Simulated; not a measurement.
# F on the Mg(0001) surface

F atoms on one face of a Mg(0001) slab of four planes, one for every nine atoms of the outermost plane. The atoms were relaxed with PBE. Deeper planes are drawn paler.

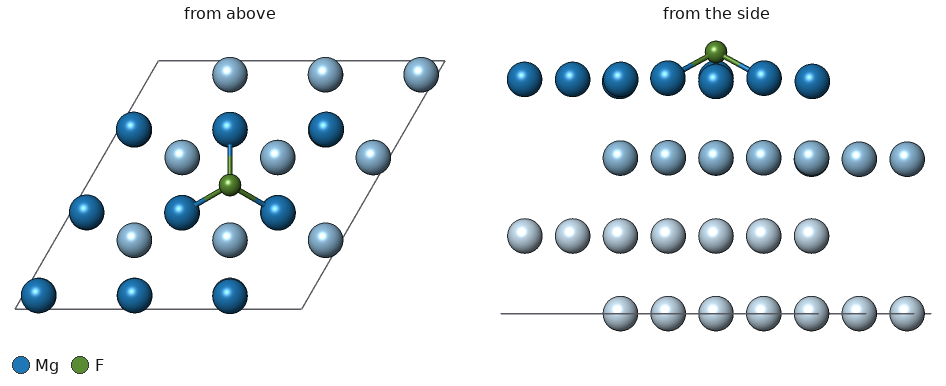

Each F sits in a hollow between three atoms, 0.93 Å above the outermost plane of Mg, with F–Mg distances of 2.06 Å. No atom of the second plane lies below it, which makes it the fcc hollow. Whether another site would be lower in energy isn't told by this run.

The run (relaxation of atoms, PBE, Mg36F, 37 atoms, k-mesh 4×4×1, cutoff 420 eV) took 5.7 min on 4 threads of Arm Neoverse V1, shared host.
